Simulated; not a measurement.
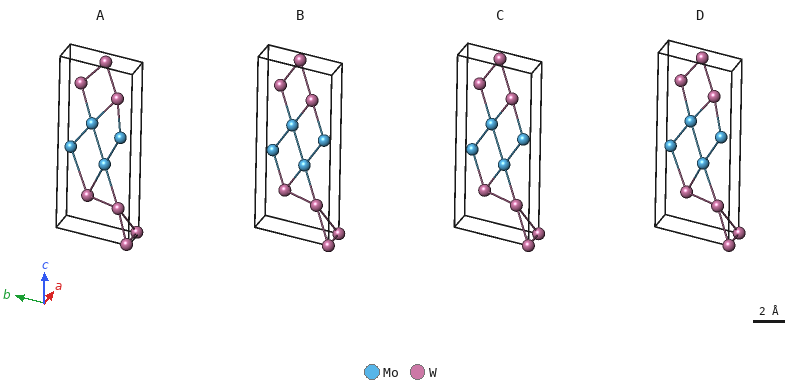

4 geometries from one relaxation of solid Mo₂W₃ (a generated structure, set up in P1) (coarse preliminary run), in shuffled order. A ball-and-stick model of the cell of the calculation, seen from a free direction.

Method: DFT PBE, scalar-relativistic, plane waves, PAW. (plane-wave cutoff 420 eV; k-point mesh 8 × 4 × 2; occupations gaussian; smearing width 0.2 eV; no spin polarisation; cell and atoms relaxed; force threshold 0.025 eV/Å; at most 60 steps)

Order the frames from highest to lowest energy.

A, D, C, B. They are steps 0, 1, 2, 6, at +5.893 eV per cell of the calculation, +1.149 eV per cell of the calculation, +0.124 eV per cell of the calculation relative to the last. A W atom moves most relative to the cell: 0.39 Å roughly along [−1 1 1]. By element the largest moves are W 0.39 Å, Mo 0.33 Å. Cell: a 2.746 → 2.761 Å (+0.6 %), b 5.178 → 5.262 Å (+1.6 %), c 11.344 → 11.310 Å (−0.3 %), β 84.6° → 85.4°, γ 79.6° → 80.0°. Volume +2.1 %. Among the contacts that change: Mo–W 3.376 → 2.742 Å, W–W 2.732 → 3.177 Å, Mo–Mo 2.735 → 3.177 Å, W–W 2.311 → 2.751 Å. Within 0.06 Å the space group is P1 at the start and Fmmm at the end; at a tighter tolerance it can be lower. The energy falls by 5.893 eV per cell of the calculation in 5 accepted moves (6 points after the start). The largest force component goes from 7.1 to 0.0034 eV/Å. Pressure: 23.16 GPa at the start and 0.00 GPa at the end. At 1 point the geometry stayed and the basis and grid were re-selected for the new cell (energy shift of 1.4 meV per cell of the calculation at most each time). The run took 2.7 min on 1 thread of Intel(R) Xeon(R) Gold 6455B (Sapphire Rapids), on a shared host, peak memory 0.67 GiB.
